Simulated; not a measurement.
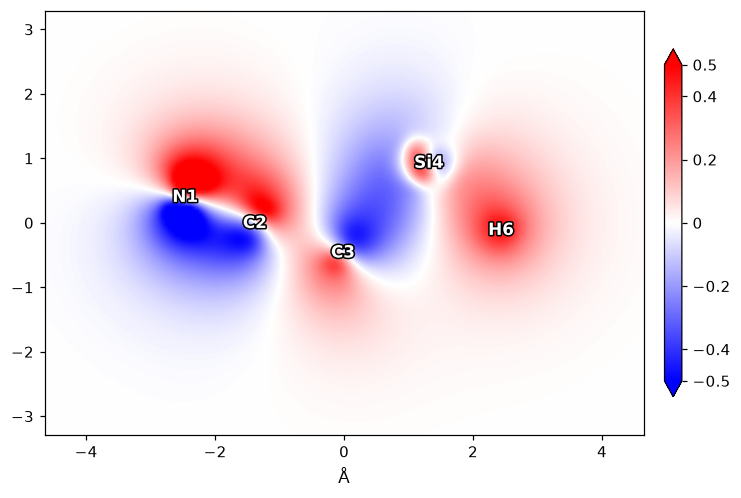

C2H3NSi. The HOMO−1 on the plane of atoms C3, Si4 and H6 (values in Å⁻³ᐟ²; the overall sign is arbitrary).

Geometry: PBE0-D4/def2-TZVP.

Level of theory: RKS PBE0-D4/def2-TZVPP.

```yaml
atoms:
  - { symbol: N, position_ang: [0.7265, -2.4151, 1.1147] }
  - { symbol: C, position_ang: [0.6641, -1.3317, 0.7311] }
  - { symbol: C, position_ang: [0.5363, 0.0171, 0.2393] }
  - { symbol: Si, position_ang: [-1.2146, 0.4916, -0.4223] }
  - { symbol: H, position_ang: [0.7971, 0.7363, 1.0266] }
  - { symbol: H, position_ang: [-0.7283, 1.9008, -0.7587] }
  - { symbol: H, position_ang: [1.2547, 0.1972, -0.5709] }
```

What is the character of this orbital?

Its weight (Hirshfeld) is mainly on N1 (about 35 %), C2 (about 20 %), Si4 (about 20 %), C3 (about 10 %) and H6 (about 10 %). Its energy is −8.87 eV.

Time and hardware: the PBE0-D4/def2-TZVPP run behind this (7 atoms in its input) took 2.7 s of wall time on 2 threads of Arm Neoverse V1. The host was shared, and the program was a development build.
